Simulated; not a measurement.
Single-point calculation of CuF

System: CuF.
Method: CAM-B3LYP/def2-TZVPP, RKS.

The geometry was optimised with B3LYP/def2-SVP.

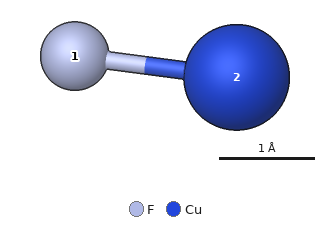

The structure as given in the input (ball-and-stick view, seen at an oblique angle; atoms are numbered from 1 in the order of the input). Sticks mark near contacts. Bond lengths as drawn: Cu–F 1.75 Å.

Results in brief

- outcome: converged
- total energy: −1740.491207 hartree
- basis functions: 95
- SCF solution under orbital rotations: stable
- hardware: 1 thread of Arm Neoverse N1, 60 GiB of memory available, shared host
- wall time: 3.3 s
- peak memory: 0.15 GiB

The input
```yaml
crystal:
  periodic: [false, false, false]
  atoms:
    - symbol: F
      position_ang: [0.745014, -0.266793, 0.374070]
    - symbol: Cu
      position_ang: [-0.745014, 0.266793, -0.374070]
basis:
  gaussian:
    orbitals: def2-TZVPP
hamiltonian:
  xc: {name: CAM-B3LYP}
```

Launched with:
```bash
dft run run.yaml --threads 1 --pin off --max-ram 3480MiB --events-out events.jsonl --progress --plain --runs-dir runs
```

What the program printed
```
Functional definition: CAM-B3LYP
  name "CAM-B3LYP"
  parameter alpha = 0.19
  parameter beta = 0.46
  parameter omega = 0.33/bohr
  parameter ac = 0.81
  exchange = (1 - alpha - beta)*b88_x + beta*b88_x_sr(omega) + alpha*exact_x + beta*exact_x_lr(omega)
  correlation = (1 - ac)*vwn5_c + ac*lyp_c
729 factors; their error is unknown
95 factors; integrals over basis functions are off by at most 2.1e-4 eV
mean field evaluation 1: about -47355.8189 eV, gradient 7.1e1 eV
mean field evaluation 2: about -47318.0988 eV, gradient 2.3e2 eV
mean field evaluation 4: about -47361.0565 eV, gradient 1.0e1 eV
mean field evaluation 8: about -47361.1784 eV, gradient 1.2e-1 eV
mean field evaluation 16: about -47361.1784 eV, gradient 3.5e-5 eV
mean field -47361.17840219 eV, -1740.4912037209 hartree, gradient 3.5e-5 eV, S^2 0.000000; 0 other end points of the search recorded, 0 dependent functions left out
reference -47361.17849071 eV, -1740.4912069738 hartree; 19, 19 occupied and 76, 76 virtual orbitals, 729 factors
Total energy: -47361.17849071 eV, -1740.4912069738 hartree
```
